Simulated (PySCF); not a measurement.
Run report: TaH6 (charge −3), single-point calculation

TaH6, charge −3, multiplicity 3, computed with UKS TPSS, Ta def2-SVP with ECP60, H def2-SVP; non-relativistic Hamiltonian with a scalar-relativistic core potential; density fitting; C-PCM eps 78.36 (PySCF 2.14.0).

The run did not end well.

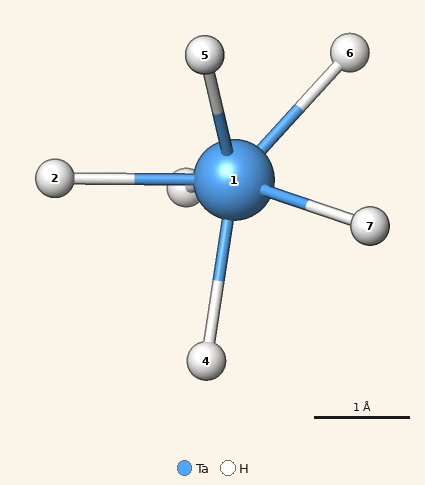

Figure 1. The structure (ball-and-stick view, seen at a tilt; atoms are numbered from 1 in the order of the input). Sticks mark near contacts. Bond lengths as drawn: H–Ta 1.90 to 1.93 Å.

### The input
```python
mol = gto.M(atom='''
Ta    -0.03829     0.00000    -0.00000
H      1.46255    -0.00000     1.16020
H     -0.67743     1.30430     1.26764
H     -0.67744    -1.30429     1.26764
H      1.46255    -0.00000    -1.16020
H     -0.67743     1.30430    -1.26764
H     -0.67744    -1.30429    -1.26764''',
    basis={'Ta': 'def2-SVP', 'H': 'def2-SVP'},
    ecp={'Ta': 'def2-SVP'},
    charge=-3, spin=2)
mf = dft.UKS(mol, xc='TPSS')
mf.grids.atom_grid = (50, 194)  # f atoms: at least (60, 302), unpruned
mf = mf.density_fit()  # Ta def2-universal-JKFIT, H def2-universal-JKFIT
mf = mf.PCM(); mf.with_solvent.method = 'C-PCM'; mf.with_solvent.eps = 78.36
mf.conv_tol = 1e-08; mf.max_cycle = 8
mf.kernel(dm0)
```

The script is an equivalent of the set-up of the self-consistent field. The run itself was carried out by a driver, which started from the orbitals of the step before it where there was one and computed the further properties.

Command:
```bash
OMP_NUM_THREADS=2 python <driver script>
```

### What the program printed
```
Solvent Energy = -0.823092379716815
init E= -60.2802856812469
  HOMO = -0.0524802572206  LUMO = -0.0197070529842  gap/eV = 0.89180
Solvent Energy = -0.78238432060137
cycle= 1 E= -60.3098523523877  delta_E= -0.0296  |g|= 0.83  |ddm|= 2.38
  HOMO = 0.0475919958332  LUMO = 0.0579600028198  gap/eV = 0.28213
Solvent Energy = -0.652681926891322
cycle= 2 E= -59.7028537828499  delta_E= 0.607  |g|= 1.08  |ddm|= 4.15
  HOMO = -0.100542774889  LUMO = -0.0654560215751  gap/eV = 0.95476
Solvent Energy = -0.796953805840007
cycle= 3 E= -60.7730302306628  delta_E= -1.07  |g|= 0.204  |ddm|= 3.92
  HOMO = -0.0581018605974  LUMO = -0.0132217804027  gap/eV = 1.22125
Solvent Energy = -0.769066496411692
cycle= 4 E= -60.8075275024613  delta_E= -0.0345  |g|= 0.0308  |ddm|= 0.422
  HOMO = -0.0697237041924  LUMO = -0.0191716202182  gap/eV = 1.37559
Solvent Energy = -0.774433647965941
cycle= 5 E= -60.808286028126  delta_E= -0.000759  |g|= 0.012  |ddm|= 0.0847
  HOMO = -0.069920050436  LUMO = -0.0193771482414  gap/eV = 1.37534
Solvent Energy = -0.774070880136237
cycle= 6 E= -60.8083656013186  delta_E= -7.96e-05  |g|= 0.00231  |ddm|= 0.0163
  HOMO = -0.0696386923364  LUMO = -0.0190566550216  gap/eV = 1.37641
Solvent Energy = -0.773912371634596
cycle= 7 E= -60.8083723926125  delta_E= -6.79e-06  |g|= 0.000546  |ddm|= 0.00948
  HOMO = -0.0696765010631  LUMO = -0.0191467884585  gap/eV = 1.37498
Solvent Energy = -0.773926794413756
cycle= 8 E= -60.8083729880455  delta_E= -5.95e-07  |g|= 0.000219  |ddm|= 0.00361
```

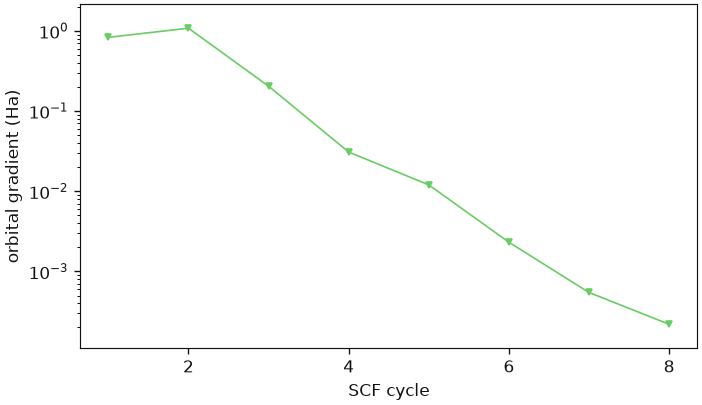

Figure 2. Convergence of the self-consistent field: orbital gradient against the SCF cycle. The residual is still falling at the last step (down to 2 × 10⁻⁴), so the run was stopped before it got there.

```
SCF not converged.
```

### What the run reported

```json
{"quantity": "outcome", "value": "not converged"}
{"quantity": "hardware", "value": "2 threads of Intel Xeon (Granite Rapids), 12 GiB of memory available, shared host"}
{"quantity": "wall time", "value": "4.1 s (CPU time 8.1 s)"}
{"quantity": "peak memory", "value": "1.8 GiB"}
```

### Diagnosis

Some settings of this run were drawn to be unusual or wrong. The run did not converge. Its last values are not results. The SCF reached its limit of 8 cycles.
